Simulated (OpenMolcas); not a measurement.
**How methods differ on C2H2Cl2Si (SMILES C#C[SiH](Cl)Cl)**

C2H2Cl2Si has 7 atoms, charge 0, and is taken as a singlet. As SMILES, `C#C[SiH](Cl)Cl`. The shape is that of a PBE0-D4/def2-TZVP optimisation.

```xyz
7

C     0.2221   -0.6693    1.8816
C     0.1277   -0.2852    0.7432
Si    0.0127    0.2827   -0.9689
Cl   -1.5106   -0.6984   -1.8992
Cl   -0.3537    2.2862   -0.9869
H     0.3025   -1.0082    2.8895
H     1.2607    0.0240   -1.7051
```

Quantity: the vertical ionisation energy (to the doublet cation), in eV. The values are calculated.

```tsv
level	kind	program	value (eV)	less CCSD(T)/def2-SVP	CPU time (all runs)
HF/def2-SVP	Hartree–Fock	OpenMolcas	10.10	-1.01	35 s
SVWN5/def2-SVP	LDA	OpenMolcas	10.49	-0.62	2 min
revPBE/def2-SVP	GGA	OpenMolcas	10.29	-0.82	2.1 min
M06-L/def2-SVP	meta-GGA	OpenMolcas	10.68	-0.43	3.3 min
r2SCAN/def2-SVP	meta-GGA	OpenMolcas	10.61	-0.50	1.9 min
BHLYP/def2-SVP	global hybrid	OpenMolcas	10.97	-0.14	2 min
PBE0/def2-SVP	global hybrid	OpenMolcas	10.84	-0.27	65 s
CCSD(T)/def2-SVP, open shells restricted	coupled cluster or CI	OpenMolcas	11.11	0.00	2.7 min
```

CCSD(T)/def2-SVP, open shells restricted is the highest level here, not the true value. The values span 10.10 to 11.11 eV. Times are those of the runs behind each value, whatever else they computed, on shared processors: orders of magnitude only.

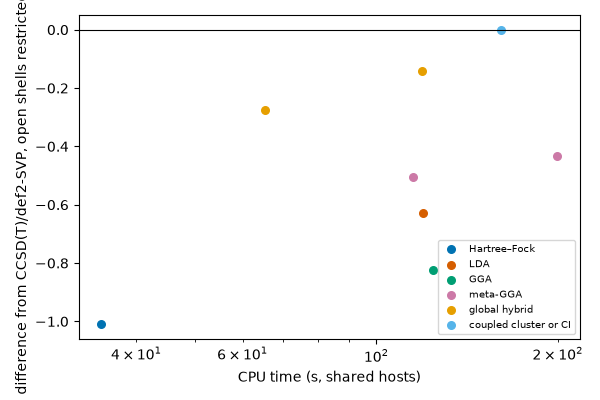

Difference from CCSD(T)/def2-SVP, open shells restricted against processor time, one point a level.

Hardware for the timed runs behind this: one thread of Intel Xeon 6975P-C (Granite Rapids). The hosts were shared with other jobs.
